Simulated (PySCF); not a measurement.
# Frequency calculation, with input and output: Co2H4

The run: frequency calculation of Co2H4, multiplicity 7. Method and program: UKS-based PBE0, Co def2-TZVP, H def2-TZVP; non-relativistic Hamiltonian; density fitting (PySCF 2.14.0).

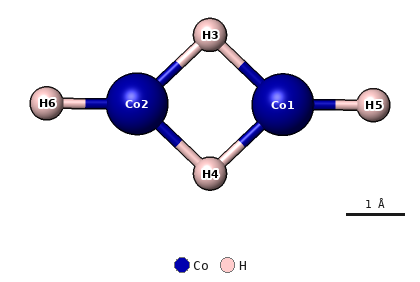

The structure as given in the input (ball-and-stick view, seen on its broad side; atoms are numbered from 1 in the order of the input). Sticks mark near contacts.

**Input file**
```python
from pyscf import gto, scf, dft
mol = gto.M(atom='''
Co     1.272429    -0.000000     0.000000
Co    -1.272429     0.000000     0.000000
H      0.000000     1.206288     0.000000
H     -0.000000    -1.206288     0.000000
H      2.850768    -0.000000     0.000000
H     -2.850768     0.000000     0.000000''',
    basis={'Co': 'def2-TZVP', 'H': 'def2-TZVP'},
    charge=0, spin=6)
mf = dft.UKS(mol, xc='PBE0')
mf.grids.atom_grid = (75, 302)
aux = {'Co': 'def2-universal-JKFIT', 'H': 'def2-universal-JKFIT'}
mf = mf.density_fit(auxbasis=aux)
mf.conv_tol = 1e-09
mf.diis_space = 10
mf.max_cycle = 60
mf.verbose = 4
mf.kernel()
```

The script is an equivalent of the set-up of the self-consistent field. The run itself was carried out by a driver, which started from the orbitals of the step before it where there was one and computed the further properties.

Hardware: 4 threads of Arm Neoverse V1, 24 GiB of memory available, shared host.

Launched with:
```bash
OMP_NUM_THREADS=4 python axn.py task.json out
```

**Log**
```
init E= -2767.41027579449
  alpha nocc = 32  HOMO = -0.271210580722547  LUMO = 0.00309591880896765
  beta  nocc = 26  HOMO = -0.281377594082883  LUMO = -0.125573903907691
  HOMO = -0.271210580723  LUMO = -0.125573903908  gap/eV = 3.96298
cycle= 1 E= -2767.4102757945  delta_E= -1.86e-11  |g|= 3.74e-06  |ddm|= 4.58e-06
  alpha nocc = 32  HOMO = -0.271211020227463  LUMO = 0.00309556607058781
  beta  nocc = 26  HOMO = -0.281377941631522  LUMO = -0.125574798031176
  HOMO = -0.271211020227  LUMO = -0.125574798031  gap/eV = 3.96296
Extra cycle  E= -2767.4102757945  delta_E= 7.28e-12  |g|= 8.22e-06  |ddm|= 5.08e-06
converged SCF energy = -2767.4102757945  <S^2> = 12.02798  2S+1 = 7.0079898
```

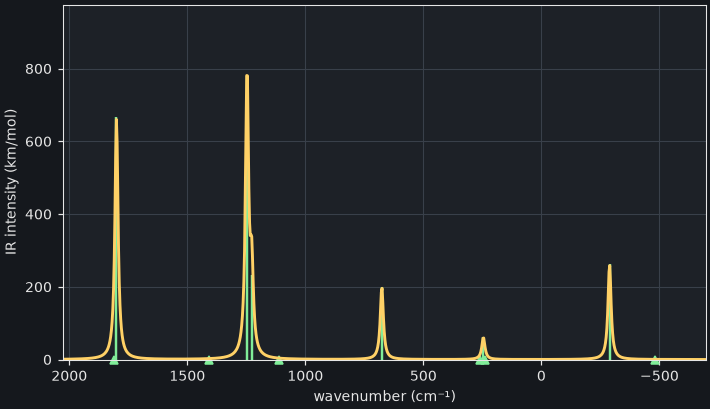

Harmonic infrared spectrum, unscaled: sticks (degenerate modes added up, dark ones marked on the axis) with a Lorentzian envelope of 16 cm⁻¹ full width, scaled to the tallest stick; imaginary modes are drawn at negative wavenumbers. 12 modes from 483i to 1812 cm⁻¹, 2 imaginary beyond 8i (483i, 289i cm⁻¹): not a minimum. The strongest line is at 1247 cm⁻¹ (781 km/mol). All modes, in cm⁻¹ (km/mol): 483i (0.0), 289i (263), 240 (0.0), 246 (61), 258 (0.0), 676 (200), 1113 (0.0), 1227 (232), 1247 (781), 1409 (0.0), 1800 (667), 1812 (0.0).

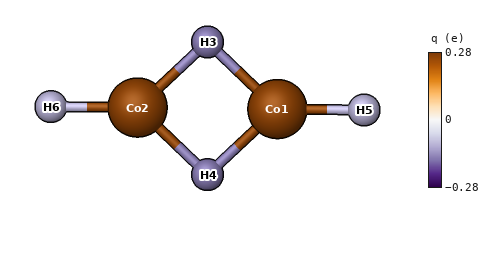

Mulliken charges, as the colour of each atom (ball-and-stick view, seen on its broad side; atoms are numbered from 1 in the order of the input). By element: Co +0.26 and H −0.16 to −0.10 e.

**Summary**

- outcome: converged
- total energy: −2767.410276 hartree
- ⟨S²⟩: 12.028
- zero-point energy: 0.022847 hartree
- dipole moment: 0.00 D
- wavenumbers, lowest and highest: 483i and 1812 cm⁻¹
- wall time: 90 s (CPU time 4.8 min)
- peak memory: 1.9 GiB
